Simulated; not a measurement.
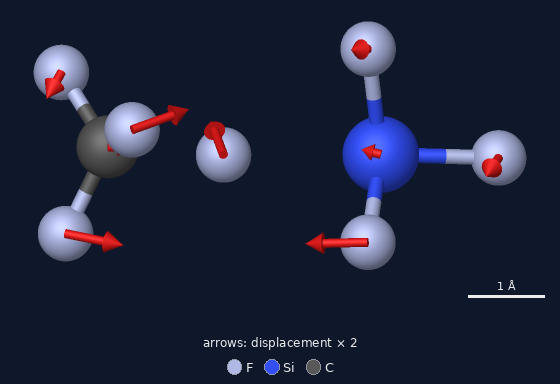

A constrained relaxation of SiCF7 (multiplicity 2). The starting structure is drawn; red arrows show the displacements, magnified 2 times. The two geometries are superimposed by the best rigid fit.

Style: ball-and-stick. Shown face on.

The reaction that was planned forms F1–C6 and breaks F1–Si2 (atoms numbered from 1 in input order).

Theory: UKS PBE0-D4/def2-SVP.

Input
```yaml
crystal:
  periodic: [false, false, false]
  atoms:
    - {symbol: F, position_ang: [-0.602600, -0.203300, 0.220100]}
    - {symbol: Si, position_ang: [-0.517400, 0.521100, -1.733700]}
    - {symbol: F, position_ang: [0.605000, -0.573800, -1.933300]}
    - {symbol: F, position_ang: [-0.829800, 0.995500, -3.228200]}
    - {symbol: F, position_ang: [0.112200, 1.811200, -1.072500]}
    - {symbol: C, position_ang: [0.196700, -0.584100, 1.726000]}
    - {symbol: F, position_ang: [0.063400, -1.866300, 1.853000]}
    - {symbol: F, position_ang: [1.417600, -0.198100, 1.547100]}
    - {symbol: F, position_ang: [-0.444900, 0.097900, 2.621500]}
basis:
  gaussian: {orbitals: def2-SVP}
magnetization: {spin_polarized: true, initial_magnetization: 1}
hamiltonian: {xc: pbe0, dispersion: d4}
relax: {f_tol: 0.04, max_steps: 150, escape_saddle: false, constraints: [{distance: [0, 5]}, {distance: [0, 1]}]}
```

Run as
```bash
dft run in.yaml --threads 4 --pin off --events-out ev --progress --plain --max-ram 66560MiB --backend cpu
```

### Atoms of which element are displaced furthest, and by how much?

Fluorine: up to 0.43 Å, against 0.16 Å for carbon.

### Describe the change and its energy.

After 15 accepted moves (18 points after the start) the energy has fallen by 0.162 eV. Largest force component left free by the constraints: 1.2 eV/Å at the start, 0.0045 eV/Å at the end. The line search rejected the trial steps at points 7, 13, 14 of the run, counted from 0. The forces were under the threshold at step 9 (counted from 0), but the run went on from there. The largest moves after the best rigid fit, 0.43 Å, are those of F1 and F8. By element the largest moves are F 0.43 Å, C 0.16 Å, Si 0.13 Å. Near-neighbour distances that change, for instance: Si2–F3 1.581 → 1.626 Å, Si2–F5 1.580 → 1.621 Å, Si2–F4 1.599 → 1.624 Å, C6–F7 1.295 → 1.275 Å. Bond angles that change, for instance: F3–Si2–F5 109.6° → 105.6°.

Cost: the PBE0-D4/def2-SVP run behind this (9 atoms in its input) took 67 s (wall time) on 4 threads of AMD EPYC 7R13. The host was shared with other jobs. The program was a development build.
